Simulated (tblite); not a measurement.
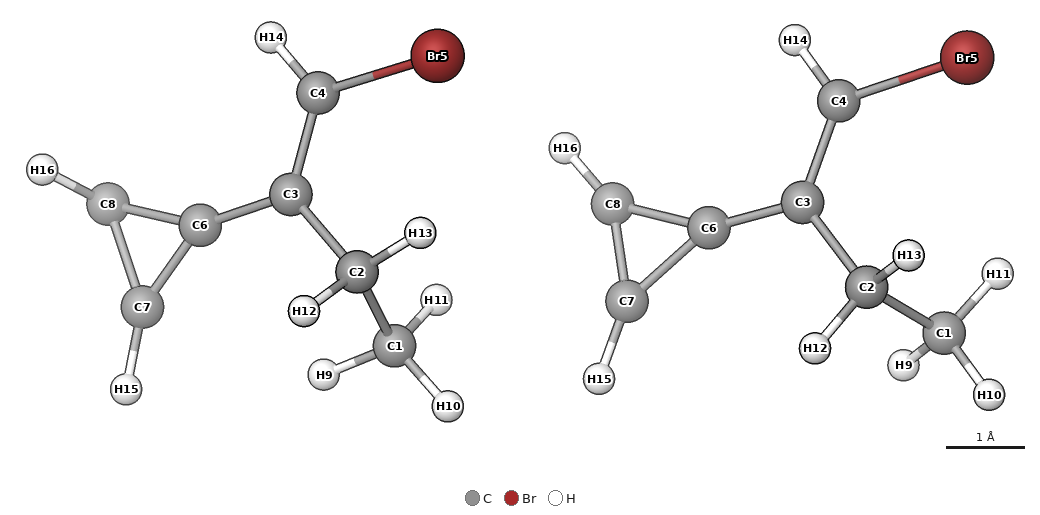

Two geometries of C7H8Br (multiplicity 2), drawn at one scale. One is the start of a relaxation, the other its converged end. A ball-and-stick model, seen at a tilt.

These are results of GFN2-xTB geometry optimisation, gas phase (tblite 0.8.0), not measurements. 

Question: Which of the two is the end point?

Answer: The right one is the relaxed one. The atom that moves furthest after the best rigid fit is H9 (0.85 Å). Largest moves by element: H 0.85 Å, C 0.56 Å, Br 0.46 Å. Near-neighbour distances that change, for instance: Br5–H13 2.300 → 2.804 Å, C2–Br5 2.981 → 3.225 Å, C7–C8 1.489 → 1.327 Å, C6–C7 1.339 → 1.446 Å. Bond angles that change, for instance: C6–C8–H16 112.7° → 148.6°, C7–C8–H16 114.3° → 148.9°, Br5–C4–H14 123.6° → 114.2°. Groups turn about C2–C3 by about 35°. Over 104 geometry steps the energy falls by 119.3 kJ/mol. The run took 0.61 s on 1 thread of Arm Neoverse V2, with other jobs on the host.
